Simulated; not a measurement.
## What WC (Fm-3m) distorts into

Aim: this structure of WC (Fm-3m) is to be tested for unstable modes, and one is followed downhill.

Calculated with an electronic-structure code; DFT PBEsol, scalar-relativistic, plane waves, PAW.

## 1. Set-up

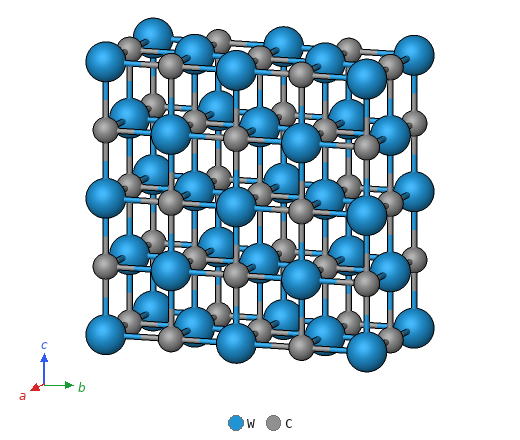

The cell as given, from a free direction (tungsten blue, carbon grey). 1×2×2 cells are drawn. This picture shows the conventional cell, with its axes. Some periodic images of atoms are drawn too.

## 2. The dispersion

The cell comes from relaxations at this level that are not shown. Stability and thermal properties need the whole zone. Linear response on a 4×4×4 q mesh gives force constants as far as a supercell of that size would.

input.yaml reads:

```yaml
crystal:
  lattice:
    - [0.0, 2.1726318679, 2.1726318679]
    - [2.1726318679, 0.0, 2.1726318679]
    - [2.1726318679, 2.1726318679, 0.0]
  atoms:
    - { symbol: W, position: [0.0, 0.0, 0.0] }
    - { symbol: C, position: [0.5, 0.5, 0.5] }
kpoints:
  mp_grid: { grid: [16, 16, 16] }
hamiltonian:
  xc: pbesol
scf:
  occupations: { method: methfessel_paxton, width: 0.15 }
output:
  eigenvalues: true
phonons:
  method: dfpt
  qmesh: [4, 4, 4]
  temperatures: { t_max: 1000, t_step: 50 }
  qpath:
    path:
      - [[0.0, 0.0, 0.0], [0.5, 0.0, 0.5], [0.625, 0.25, 0.625]]
      - [[0.375, 0.375, 0.75], [0.0, 0.0, 0.0], [0.5, 0.5, 0.5], [0.5, 0.25, 0.75], [0.5, 0.0, 0.5]]
    npoints: 10
```

Command:

```sh
$ dft run input.yaml --threads 4 --pin off --max-ram 7168MiB --backend cpu --events-out ev --progress --plain --runs-dir out
```

Numbers of over 12 decimals in the logs are rounded to 6 here.

The log of the run:

```text
Engine: dft, aarch64-unknown-linux-gnu
Pseudopotentials: kind: paw
Pseudopotential: W, paw, valence charge 14, recommended cutoff 420 eV (normal), W.paw
Pseudopotential: C, paw, valence charge 4, recommended cutoff 420 eV (normal), C.paw
Functional definition: PBEsol
  exchange = pbesol_x
  correlation = pbesol_c
Crystal: 2 atoms, lattice volume = 20.511 Å³
Basis set: ecut = 420 eV, 411 PW (Γ), exchange–correlation on 48×48×48 points (8 copies of the dense FFT grid, shifted against one another)
Bands: 13, of which v1, the nominal top of the filled ones, is band 9 counted from 1 (8 counted from 0)
Symmetry: 48 space group operations
k-points: 145 of 4096
Non-local potential: W, projectors of the file, l = 0: 3, l = 1: 2, l = 2: 2, l = 3: 1
Non-local potential: C, projectors of the file, l = 0: 2, l = 1: 2, l = 2: 1
PAW form: soft (Blöchl's): semilocal exchange-correlation on the pseudo side does not see the compensation charge
PAW frozen core: W, regenerated for the run's functional, and the local potential with it (the file was generated under x = pbe(κ = 0.804, μ = 0.219515), c = pbe(β = 0.066725))
PAW frozen core: C, regenerated for the run's functional, and the local potential with it (the file was generated under x = pbe(κ = 0.804, μ = 0.219515), c = pbe(β = 0.066725))
PAW one-centre angular grid: W, 590 points (default); XC on 64 Gauss nodes
PAW one-centre angular grid: C, 110 points (default); XC on 64 Gauss nodes
Initial density: superposition of atomic densities (neutral atoms: chi_scale 0, normalization atom), corrected by the library's trained network
Initial wavefunctions: pseudopotential atomic-orbital guess
Functional: x = pbesol(κ = 0.804, μ = 0.123457), c = pbesol(β = 0.046)
SCF iter   1: F=—  HF=-10502.827463 eV  |F-HF|=—  |Δ(HF+E_count)|=         —  Δρ=6.88e-3  dr2=8.35e-3  ethr=1.77e-3  ⟨swp⟩=5.0  Hψ=20476  notcnv=0  defer=95
automatic band count: the SCF goes on with 17 bands, as 13 were too few: the levels above may hold too much charge
preconditioner: auto → none  [metal: Δε(μ)=0.033 eV  Ē_g=14.872 eV  σ=0.150 eV  W_gap=0.18  n_scr=8 (ndim 8)  ℏωp=25.9 eV  f_vac=0.000  D(μ)=1.10/eV (n_scr^D=14)  sad-step TF]
SCF iter   2: F=—  HF=-10502.826429 eV  |F-HF|=—  |Δ(HF+E_count)|=   1.03e-3  S|Δr|=    0.00e0  Δρ=4.48e-3  dr2=3.92e-3  ethr=4.64e-5  ⟨swp⟩=1.0  Hψ=3625  notcnv=0  defer=98
SCF iter   3: F=—  HF=-10502.825628 eV  |F-HF|=—  |Δ(HF+E_count)|=   8.01e-4  S|Δr|=    0.00e0  Δρ=5.32e-4  dr2=4.17e-5  ethr=2.18e-5  ⟨swp⟩=1.9  Hψ=2504  notcnv=0  defer=98
SCF iter   4: F=—  HF=-10502.825611 eV  |F-HF|=—  |Δ(HF+E_count)|=   1.73e-5  S|Δr|=    0.00e0  Δρ=1.11e-4  dr2=1.62e-6  ethr=2.32e-7  ⟨swp⟩=2.5  Hψ=3186  notcnv=0  defer=98
SCF iter   5: F=—  HF=-10502.825610 eV  |F-HF|=—  |Δ(HF+E_count)|=   3.15e-7  S|Δr|=    0.00e0  Δρ=1.73e-5  dr2=4.36e-8  ethr=8.99e-9  ⟨swp⟩=2.2  Hψ=2705  notcnv=0  defer=98
SCF iter   6: F=—  HF=-10502.825610 eV  |F-HF|=—  |Δ(HF+E_count)|=   1.47e-8  S|Δr|=    0.00e0  Δρ=1.81e-6  dr2=1.76e-10  ethr=2.42e-10  ⟨swp⟩=2.4  Hψ=3107  notcnv=0  defer=98
SCF iter   7: F=-10502.825610 eV  HF=-10502.825610 eV  |F-HF|=3.64e-12  |Δ(HF+E_count)|=  1.27e-11  S|Δr|=    0.00e0  Δρ=2.53e-7  dr2=5.76e-12  ethr=1.00e-12  ⟨swp⟩=9.9  Hψ=11865  notcnv=0
SCF 1 converged in 7 iterations: F = -10502.825610 eV  dr2 = 5.76e-12
  greatest PAW one-centre occupation: 1.000 electrons in one spin orbital (limit 2), on the W atom at site 0 (counted from 0), in its partial waves of l = 0
Initial density: read from a saved state, or passed on in memory by an earlier SCF of this step, an earlier step, the calling program or the single point that the run made first
iter 1 solved again at ethr=3.04e-8 eV; its pass at ethr=3.10e-3 eV (dr2=5.46e-6 eV) is discarded
SCF iter   1: F=—  HF=-10502.825610 eV  |F-HF|=—  |Δ(HF+E_count)|=         —  Δρ=3.54e-7  dr2=1.72e-11  ethr=3.04e-8  ⟨swp⟩=3.3  Hψ=14706  notcnv=0
eigensolver tolerance schedule: the retry pair's looser diagonalisation over-reported the residual by 317266.44 of it (diagonalisation noise at an unbounded share of the residual, at the tolerance the schedule requests for it); recorded, not acted on — ethr = c·dr2/N_el stays at c = 1.0e-1
preconditioner: auto → none  [metal: Δε(μ)=0.012 eV  Ē_g=10.041 eV  σ=0.150 eV  W_gap=0.07  n_scr=8 (ndim 8)  ℏωp=25.9 eV  f_vac=0.000  D(μ)=1.10/eV (n_scr^D=14)]
SCF iter   2: F=—  HF=-10502.825610 eV  |F-HF|=—  |Δ(HF+E_count)|=   1.01e-7  S|Δr|=    0.00e0  Δρ=2.84e-7  dr2=1.43e-11  ethr=1.00e-12  ⟨swp⟩=3.6  Hψ=4545  notcnv=0
SCF iter   3: F=-10502.825610 eV  HF=-10502.825610 eV  |F-HF|=0.00e0  |Δ(HF+E_count)|=  3.64e-12  S|Δr|=    0.00e0  Δρ=1.87e-7  dr2=5.64e-12  ethr=1.00e-12  ⟨swp⟩=1.2  Hψ=4715  notcnv=0
SCF 2 converged in 3 iterations: F = -10502.825610 eV  dr2 = 5.64e-12
phonons: the bands overlap, so this run is a metal and interpolates without the dipole-dipole term. If the crystal is really an insulator or semiconductor, its LO-TO splitting is missing
NSCF: frozen V_eff on 145 k-points
NSCF: frozen V_eff on 349 k-points
DFPT response loops at q = (0, 0, 0) (fractional): preconditioner auto → Kerker (q_TF=auto, 2.670 Å⁻¹) (partly filled bands, converged f_vac=0.000); β = 1.00, the filter's whole step (`scf.mixing.beta` (0.50) is not read by the response loops under this deck's `scf.mixing.preconditioner`; to damp them name `kerker` or `kerker_dos`, under which they read `scf.mixing.beta`, and type it under 1.00, their step now; both keys bind the ground state too); Broyden in place of MSR1
NSCF: frozen V_eff on 4352 k-points
DFPT response loops at q = (0, 0, 0.25) (fractional): mixed as the last ones told, above
NSCF: frozen V_eff on 2196 k-points
DFPT response loops at q = (0, 0, -0.5) (fractional): mixed as the last ones told, above
NSCF: frozen V_eff on 2320 k-points
DFPT response loops at q = (0, 0.25, 0.25) (fractional): mixed as the last ones told, above
NSCF: frozen V_eff on 8192 k-points
DFPT response loops at q = (0, 0.25, -0.5) (fractional): mixed as the last ones told, above
NSCF: frozen V_eff on 4352 k-points
DFPT response loops at q = (0, 0.25, -0.25) (fractional): mixed as the last ones told, above
NSCF: frozen V_eff on 1242 k-points
DFPT response loops at q = (0, -0.5, -0.5) (fractional): mixed as the last ones told, above
NSCF: frozen V_eff on 2320 k-points
DFPT response loops at q = (0.25, -0.5, -0.25) (fractional): mixed as the last ones told, above
SCF converged after 7 iterations
Stability not checked: this state was not tested for a lower state beside it, because cold or Methfessel-Paxton smearing, or corrected tetrahedra, fill the levels in a way that the test cannot read (fill_not_monotonic; see scf.lower_state_search)
Free energy (F): -10502.825610 eV
Harris-Foulkes:  -10502.825610 eV  (|F-HF|=3.64e-12)
Internal energy: -10502.825172 eV  (E = F + TS)
E sigma→0 (E₀):  -10502.825501 eV
Entropy (-TS):   -0.000438 eV (-0.219 meV/atom)
Fermi energy:    22.342013 eV
--- Per-component energies (eV) ---
  E_band       = -53.093945
  E_kinetic    = 543.317320
  E_local      = -642.343222  (includes V_loc(G=0)·N_el)
  E_nonlocal   = 29.087338
  E_hartree    = 225.334941
  E_xc         = -314.546214
  E_vxc        = -300.088453  (∫ρ·V_xc dr)
  E_paw        = -8531.162796  (= ΣΔE_a)
  E_vpaw       = -133.736773  (= ΣTr[D̂ρ^β])
  E_aug_tail   = -0.000070  (compensation charges beyond the density's cutoff)
  E_ewald      = -1812.755362
  E_core_change = 0.242893  (= ΣΔE_core)
  E_smearing   = -0.000438  (= −TS)
  E_closure    = 0.000000  (closes the sum)
  Σ components = -10502.825610   (vs F -10502.825610, Δ=0.00e0)
--- Band table (eV; the first three rows and the last of 145) ---
  k-point 0: bands = [... 5 lower, 19.4296, 19.4296, 19.4296, 21.2272, 21.2272, 21.2272, 21.2989, 21.2989, ... 4 higher]
  k-point 1: bands = [... 5 lower, 19.0203, 19.3434, 19.3434, 20.2416, 20.2416, 21.4101, 22.5940, 22.5940, ... 4 higher]
  k-point 2: bands = [... 5 lower, 18.1237, 18.6345, 18.6345, 20.1523, 20.1523, 21.7111, 24.0506, 24.0506, ... 4 higher]
  k-point 144: bands = [... 5 lower, 15.8301, 16.1065, 16.1065, 22.8087, 22.8087, 24.6969, 25.9143, 27.4806, ... 4 higher]
--- Phonons (Γ-DFPT): 2 representative perturbations + reference (Σ response iterations 6) ---
  ASR residual: 1.255e-4 → 0.000e0 eV/Å²; symmetrization residual: 4.640e-8 eV/Å²
  ASR residual per site (eV/Å²): 5.62e-5 1.25e-4
  Γ frequencies (cm⁻¹): 0.00 0.00 0.00 413.03 413.03 413.03
--- Phonons (arbitrary-q DFPT): 8 irreducible q on the 4×4×4 mesh ---
  q = [0.0000, 0.0000, 0.0000] (star 1, of the zone-centre solve; hermiticity 1.31e-8, symmetrization 1.01e-13): -0.00 -0.00 0.00 413.03 413.03 413.03
  q = [0.0000, 0.0000, 0.2500] (star 8, 2 solved perturbations on 2176 of 4096 k-point pairs; hermiticity 8.18e-8, symmetrization 7.41e-14): 62.95 62.95 135.35 549.33 549.33 620.15
  q = [0.0000, 0.0000, -0.5000] (star 4, 2 solved perturbations on 1098 of 4096 k-point pairs; hermiticity 9.31e-15, symmetrization 9.74e-14): 51.82 51.82 137.48 619.62 619.62 690.03
  q = [0.0000, 0.2500, 0.2500] (star 6, 4 solved perturbations in 3616 linear systems a pass and spin channel, the states on 1160 of 4096 k-point pairs; hermiticity 1.07e-7, symmetrization 6.30e-14): 65.97 65.97 99.74 484.61 484.61 656.64
  q = [0.0000, 0.2500, -0.5000] (star 24, 4 solved perturbations in 12544 linear systems a pass and spin channel, the states on 4096 of 4096 k-point pairs; hermiticity 2.76e-7, symmetrization 3.39e-14): -37.78 20.88 51.65 582.33 603.70 640.12
  q = [0.0000, 0.2500, -0.2500] (star 12, 4 solved perturbations in 6672 linear systems a pass and spin channel, the states on 2176 of 4096 k-point pairs; hermiticity 1.38e-7, symmetrization 2.37e-14): 60.25 74.02 133.88 512.50 644.70 677.27
  q = [0.0000, -0.5000, -0.5000] (star 3, 4 solved perturbations in 1940 linear systems a pass and spin channel, the states on 621 of 4096 k-point pairs; hermiticity 2.41e-7, symmetrization 4.37e-14): -153.87 51.06 51.06 535.98 554.86 554.86
  q = [0.2500, -0.5000, -0.2500] (star 6, 4 solved perturbations in 3498 linear systems a pass and spin channel, the states on 1160 of 4096 k-point pairs; hermiticity 1.45e-7, symmetrization 8.00e-14): -95.96 -95.96 118.75 568.74 568.74 656.75
  sum rule: each row above includes the acoustic sum rule's correction from the zone centre's row sums; it moved no ω² by more than (1.69 cm⁻¹)²
  mesh force constants: q→R imaginary residual 6.26e-18; ASR residual 1.255e-4 → 0.000e0 eV/Å²; symmetrization residual 7.994e-15 eV/Å²
  interpolated dispersion: 62 rows × 6 modes
  density of states and harmonic sums: on the 24×24×24 q-mesh, interpolated from the force constants of a 4×4×4 supercell (no non-analytic term)
  largest difference from the sums on the solved wave vectors: F 2.63e-2 eV, S 2.93e-5 and C_V 5.85e-6 eV/K
  zero-point energy: 0.120873 eV/cell   skipped modes (ω ≤ 0): 269, of them read as no rigid motion or as one in doubt: 266 (6.908e-1 modes/cell left out, lowest -153.87 cm⁻¹)   left out of the sums: 1.15e-1 of the cell's modes: C_V's classical limit lies that fraction below 3 k_B per atom; for a crystal, a wire or a layer, F and S can be off by more, and a phonons.interpolated_qmesh denser along its periods is the remedy for the sampling
```

Wall time 3.9 min (4 threads of Arm Neoverse V2, shared host); peak memory 3.1 GiB; 15 min of CPU time.

Numbers from this step:

```yaml
volume_per_atom: 10.26 Å³
gap_on_the_k_mesh: 0 eV
sum_rule_residual_before_enforcement: 1.25e-4 eV/Å²
lowest_frequency_on_the_path: -153.9 cm⁻¹
point_group: m-3m
highest_frequency_on_the_path_or_at_a_solved_wavevector: 690.0 cm⁻¹
highest_optical_mode_at_the_zone_centre_no_lo_to_term: 413.0 cm⁻¹
lowest_optical_zone_centre_mode: 413.0 cm⁻¹
lowest_mode_on_the_q_mesh_acoustic_modes_at_gamma_apart: -153.9 cm⁻¹
```

Frequencies (cm⁻¹) solved at each irreducible wavevector; negative means imaginary. Frequencies by wavevector, by row:

```csv
q in reciprocal lattice units,star,mode 1,mode 2,mode 3,mode 4,mode 5,mode 6
0 0 0,1,0,0,0,413,413,413
0 0 0.25,8,63,63,135.3,549.3,549.3,620.1
0 0 -0.5,4,51.8,51.8,137.5,619.6,619.6,690
0 0.25 0.25,6,66,66,99.7,484.6,484.6,656.6
0 0.25 -0.5,24,-37.8,20.9,51.6,582.3,603.7,640.1
0 0.25 -0.25,12,60.2,74,133.9,512.5,644.7,677.3
0 -0.5 -0.5,3,-153.9,51.1,51.1,536,554.9,554.9
0.25 -0.5 -0.25,6,-96,-96,118.8,568.7,568.7,656.8
```

Interpolated from a 4×4×4 q mesh. The phonon branches at the labelled points (cm⁻¹):

| point | branch 1 | branch 2 | branch 3 | branch 4 | branch 5 | branch 6 |
| --- | --- | --- | --- | --- | --- | --- |
| Γ | 0 | 0 | 0 | 413 | 413 | 413 |
| X | -154 | 51 | 51 | 536 | 555 | 555 |
| U | -81 | -36 | 48 | 559 | 601 | 633 |
| jump to K | -81 | -36 | 48 | 559 | 601 | 633 |
| Γ | 0 | 0 | 0 | 413 | 413 | 413 |
| L | 52 | 52 | 138 | 620 | 620 | 690 |
| W | -96 | -96 | 119 | 569 | 569 | 657 |
| X | -154 | 51 | 51 | 536 | 555 | 555 |

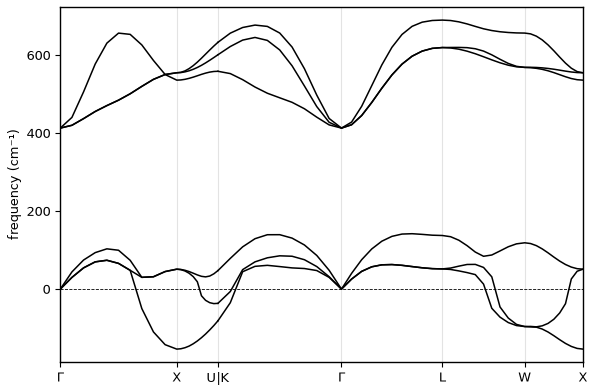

Phonon branches along the path.

Symmetry leaves 8 wavevectors to solve. The lowest mode among them, the acoustic zeros apart, lies at q = (0, -0.5, -0.5) and is imaginary, 153.9i cm⁻¹, so the energy falls along it.

## 3. The mode frozen in, largest atomic shift 0 Å

The mode followed lies at q = (0, -0.5, -0.5) with frequency 153.9i cm⁻¹, the softest among the wavevectors solved. At small amplitude the distorted cell has space group no. 129 by a symmetry search on the positions. The undistorted cell that holds it gives the zero of energy on the same k mesh.

System of this step: WC. The structure is cubic, space group Fm-3m (No. 225). The conventional cell has a = 4.345 Å, b = 4.345 Å, c = 4.345 Å, α = 90.00°, β = 90.00°, γ = 90.00°. Nearest to W lie 6 C at 2.17 Å. Nearest to C lie 6 W at 2.17 Å. Farther neighbours are not listed.

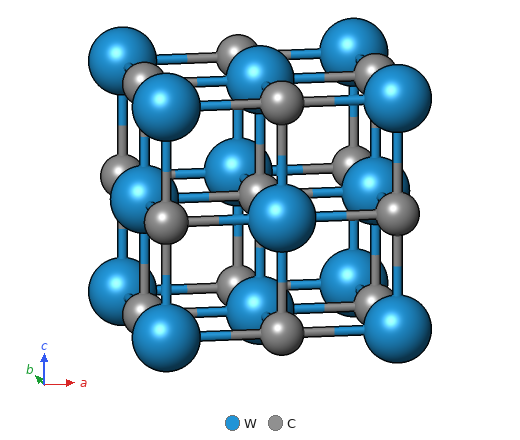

The cell of this step (tungsten blue, carbon grey). Some periodic images of atoms are drawn too.

input.yaml reads:

```yaml
crystal:
  lattice:
    - [0.0, -2.1726318679, -2.1726318679]
    - [0.0, 2.1726318679, -2.1726318679]
    - [4.3452637359, 0.0, 0.0]
  atoms:
    - { symbol: W, position: [0.5, 0.5, 0.5] }
    - { symbol: W, position: [0.0, 0.0, 0.0] }
    - { symbol: C, position: [0.5, 0.5, 0.0] }
    - { symbol: C, position: [0.0, 0.0, 0.5] }
kpoints:
  mp_grid: { grid: [12, 12, 10] }
hamiltonian:
  xc: pbesol
scf:
  occupations: { method: methfessel_paxton, width: 0.15 }
output:
  forces: true
  stress: true
  eigenvalues: true
```

The log of the run:

```text
[...]
Crystal: 4 atoms, lattice volume = 41.022 Å³
Basis set: ecut = 420 eV, 799 PW (Γ), exchange–correlation on 48×48×60 points (8 copies of the dense FFT grid, shifted against one another)
Bands: 22, of which v1, the nominal top of the filled ones, is band 18 counted from 1 (17 counted from 0)
Symmetry: 32 space group operations
[...]
k-points: 168 of 1440
[...]
k-point 0: bands = [... 14 lower, 19.4319, 19.7899, 19.7899, 21.2252, 21.2263, 21.2263, 21.2982, 21.2999, ... 4 higher]
  k-point 1: bands = [... 14 lower, 19.3198, 19.6605, 19.7034, 19.7034, 21.3392, 21.4884, 21.4884, 22.8611, ... 4 higher]
  k-point 2: bands = [... 14 lower, 19.0482, 19.0482, 19.4838, 19.4838, 21.4551, 22.1028, 22.1028, 22.9839, ... 4 higher]
  k-point 167: bands = [... 14 lower, 16.1061, 16.1061, 22.8083, 22.8083, 22.8083, 22.8083, 24.6991, 24.6991, ... 4 higher]
[key lines of the parts left out:]
SCF converged after 5 iterations
Free energy (F): -21005.658520 eV
Fermi energy:    22.303785 eV
P = ⅓ Tr σ = -0.0564 GPa (-0.564 kbar)
```

Elapsed: 2.4 s, on 4 threads; peak memory 0.41 GiB.

This step gave:

| Property | Result |
| --- | --- |
| pressure | -0.05640 GPa |
| energy from the undistorted cell | 0 meV/atom |

The run ends at a pressure of -0.06 GPa.

## 4. The mode frozen in, largest atomic shift 0.08 Å

The atoms are moved along the unstable eigenvector, the largest shift by 0.08 Å, with the cell fixed.

input.yaml, the sections that differ from step 3:

```yaml
crystal:
  lattice:
    - [0.0, -2.1726318679, -2.1726318679]
    - [0.0, 2.1726318679, -2.1726318679]
    - [4.3452637359, 0.0, 0.0]
  atoms:
    - { symbol: W, position: [0.5, 0.5, 0.5161871631] }
    - { symbol: W, position: [0.0, 0.0, -0.0161871631] }
    - { symbol: C, position: [0.5, 0.5, 0.0184108503] }
    - { symbol: C, position: [0.0, 0.0, 0.4815891497] }
# kpoints, hamiltonian, scf, output: as in step 3
```

The log of the run:

```text
[...]
Crystal: 4 atoms, lattice volume = 41.022 Å³
Basis set: ecut = 420 eV, 799 PW (Γ), exchange–correlation on 48×48×60 points (8 copies of the dense FFT grid, shifted against one another)
Bands: 22, of which v1, the nominal top of the filled ones, is band 18 counted from 1 (17 counted from 0)
Symmetry: 16 space group operations
[...]
k-points: 168 of 1440
[...]
k-point 0: bands = [... 14 lower, 19.4586, 20.0694, 20.0694, 21.1750, 21.1750, 21.2596, 21.2611, 21.5180, ... 4 higher]
  k-point 1: bands = [... 14 lower, 19.3484, 19.8051, 19.9689, 19.9689, 21.2972, 21.4149, 21.4149, 22.9600, ... 4 higher]
  k-point 2: bands = [... 14 lower, 18.8157, 19.0475, 19.7399, 19.7399, 21.4064, 21.9739, 21.9739, 23.0314, ... 4 higher]
  k-point 167: bands = [... 14 lower, 16.5348, 16.5348, 21.7365, 21.7365, 24.0841, 24.0841, 24.6724, 24.6724, ... 4 higher]
[key lines of the parts left out:]
SCF converged after 6 iterations
Free energy (F): -21005.708167 eV
Fermi energy:    22.174263 eV
P = ⅓ Tr σ = -0.2744 GPa (-2.744 kbar)
```

Wall time 2.5 s (4 threads); peak memory 0.41 GiB.

Numbers from this step:

```
pressure                         : -0.2744 GPa
energy from the undistorted cell : -12.52 meV/atom
```

The energy, extrapolated to zero smearing, is -12.52 meV/atom against the undistorted cell.

The run ends at a pressure of -0.27 GPa, with forces up to 0.54 eV/Å.

## 5. Energy along the mode, all amplitudes (two of the runs are shown above)

An imaginary frequency means negative curvature, so the energy should fall and then rise again as anharmonic terms take over.

Numbers from this step:

| Property | Result |
| --- | --- |
| depth at the lowest point sampled | 12.52 meV/atom |
| largest atomic shift at that point | 0.08 Å |

Table of energy from the parent by largest atomic shift:

| largest atomic shift (Å) | energy from the parent (meV/atom) |
| --- | --- |
| 0.0000 | 0 |
| 0.0400 | -4.60 |
| 0.0800 | -12.5 |
| 0.1400 | -5.90 |
| 0.2200 | 62.6 |

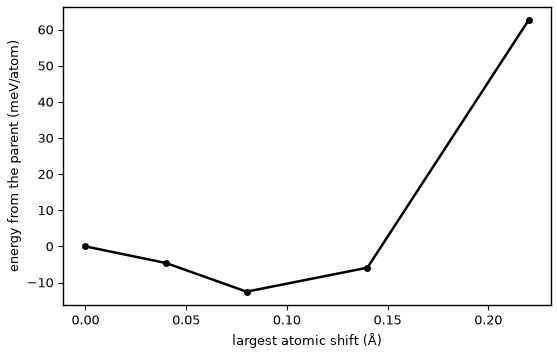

Energy from the parent, plotted against largest atomic shift.

Displacement at unit largest shift by atom:

| atom | x (Å) | y (Å) | z (Å) | size |
| --- | --- | --- | --- | --- |
| W1 | 0.88 | 0.00 | 0.00 | 0.88 |
| W2 | -0.88 | 0.00 | 0.00 | 0.88 |
| C3 | 1.00 | 0.00 | 0.00 | 1.00 |
| C4 | -1.00 | 0.00 | 0.00 | 1.00 |

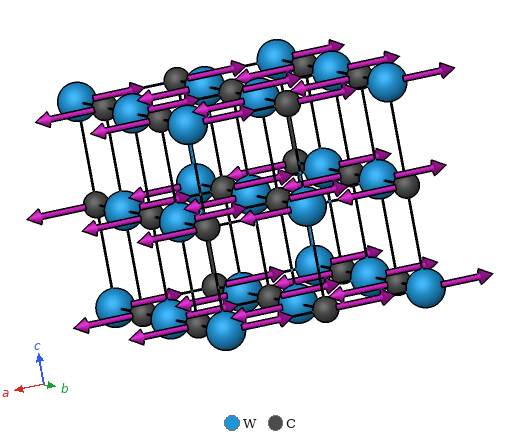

Displacement at unit largest shift as arrows, the longest 1 Å. 1×2×1 conventional cells are drawn. Some periodic images of atoms are drawn too.

The lowest of the steps tried is at 0.08 Å, 12.5 meV/atom below the parent; the bottom of the well need not coincide with a step.

[end of part 1 of 2]

[Logs are printed without paths, hosts, clocks, repeated set-up lines and the standing remarks that a program may print on its own settings, such as how far it seeks lower states.]

[Hosts, paths, dates, database ids (printed as entryN), source tags and the programs' standing remarks are cut or masked in the printed files.]
